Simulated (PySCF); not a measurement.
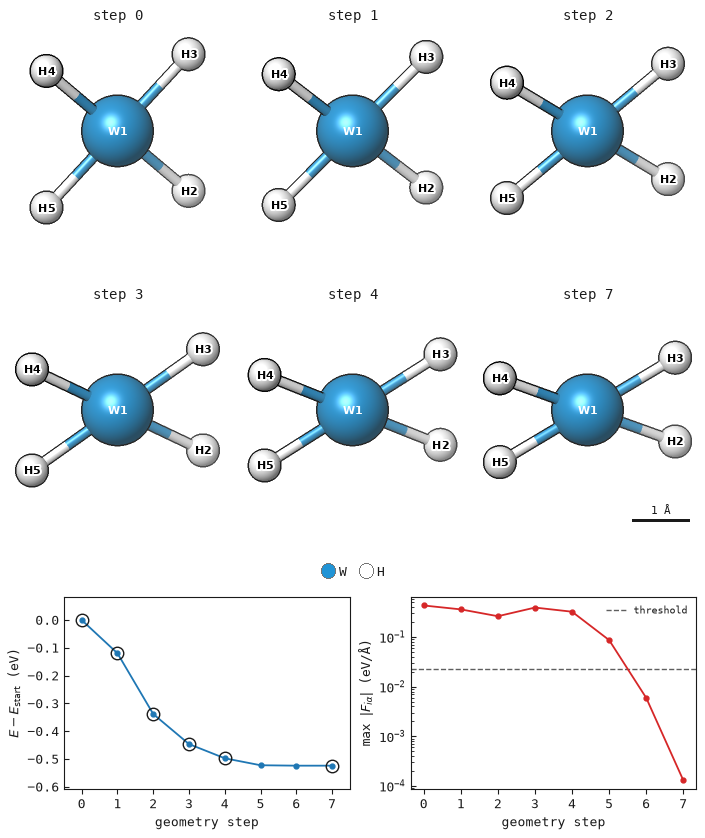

Frames of a relaxation of WH4 (multiplicity 3), marked on the history of the run. The picture is a ball-and-stick view, seen from a free direction.

Computed with UKS PBE0, W def2-SVP with ECP60, H def2-SVP; non-relativistic Hamiltonian with scalar-relativistic core potentials; density fitting in PySCF.

Input
```
mol = gto.M(atom='''
W      0.00000    -0.00000     0.00000
H      1.83659     0.03689    -0.00000
H      0.03689     1.83659     0.00000
H     -1.83659    -0.03689     0.00000
H     -0.03689    -1.83659    -0.00000''',
    basis={'W': 'def2-SVP', 'H': 'def2-SVP'},
    ecp={'W': 'def2-SVP'},
    charge=0, spin=2)
mf = dft.UKS(mol, xc='PBE0')
mf.grids.atom_grid = (50, 194)  # f atoms: at least (60, 302), unpruned
mf = mf.density_fit()  # W def2-universal-JKFIT, H def2-universal-JKFIT
mf.conv_tol = 1e-08; mf.max_cycle = 55
mf.kernel(dm0)
# quasi-Newton relaxation in Cartesian coordinates to a largest gradient under 0.00045 Eh/bohr
```

Run as
```bash
OMP_NUM_THREADS=2 python run.py
```

Q: What happens along the run?

A: After 7 geometry steps the energy has fallen by 0.524 eV. Largest force component: 0.43 eV/Å at the start, 0.00013 eV/Å at the end. The largest moves after the best rigid fit, 0.58 Å, are those of H2, H3, H4 and H5. W stays in place. Some distances before and after: W1–H2 1.837 → 1.812 Å. Among the angles between lasting bonds that change: H2–W1–H5 92.3° → 129.0°, H2–W1–H3 87.7° → 51.0°. Cost: 15 s on 2 threads of Intel(R) Xeon(R) Processor @ 2.70GHz, on a shared host, peak memory 0.49 GiB. From step 0 to 1: H atoms move most (0.08 Å), energy −0.120 eV. From step 1 to 2: H atoms move most (0.19 Å), energy −0.219 eV. From step 2 to 3: H atoms move most (0.16 Å), energy −0.108 eV. From step 3 to 4: H atoms move most (0.11 Å), energy −0.051 eV. From step 4 to 7: H atoms move most (0.06 Å), energy −0.027 eV.

```csv
step,"E − E(0), eV","largest force component, eV/Å"
0,0.0000,0.4340
1,-0.1196,0.3620
2,-0.3382,0.2637
3,-0.4463,0.3941
4,-0.4974,0.3249
5,-0.5225,0.0870
6,-0.5240,0.0060
7,-0.5240,0.0001
```
